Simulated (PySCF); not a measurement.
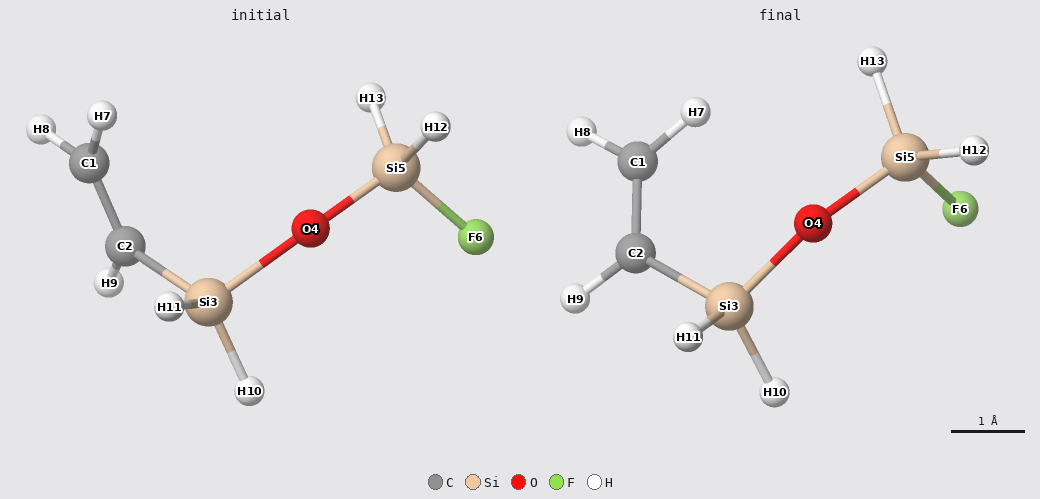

The structure of C₂H₇FOSi₂ before (left) and after (right) a relaxation, at one scale.

A ball-and-stick model, seen at a tilt.

The start comes from GFN2-xTB. Its atoms were then displaced at random by about 0.03 Å.

Theory: PBE0-D3(BJ)/def2-SVP geometry optimisation, gas phase in PySCF. 

Question: What changed between the two?

Answer: The relaxation stopped without meeting its thresholds, so the last structure isn't shown to be converged. The energy falls by 100.9 kJ/mol in 45 geometry steps. The atom that moves furthest after the best rigid fit is H7 (1.38 Å). Largest moves by element: H 1.38 Å, F 0.82 Å, C 0.57 Å, O 0.31 Å, Si 0.24 Å. Some distances before and after: O4–Si5 1.508 → 1.634 Å, Si3–O4 1.767 → 1.665 Å, C2–H9 1.025 → 1.098 Å, Si3–H10 1.431 → 1.493 Å. Among the angles between lasting bonds that change: C2–C1–H7 129.0° → 121.9°, O4–Si3–H11 100.3° → 107.5°, O4–Si3–H10 103.1° → 109.9°. Among other motions, groups turn about C2–Si3 by about 60°, O4–Si5 by about 45°, Si3–O4 by about 25°.

The PBE0-D3(BJ)/def2-SVP geometry optimisation behind this (13 atoms in its input) lasted 3.7 min of wall time on one thread of Arm Neoverse V2, with a peak memory of 0.51 GiB. The host was shared with other jobs.
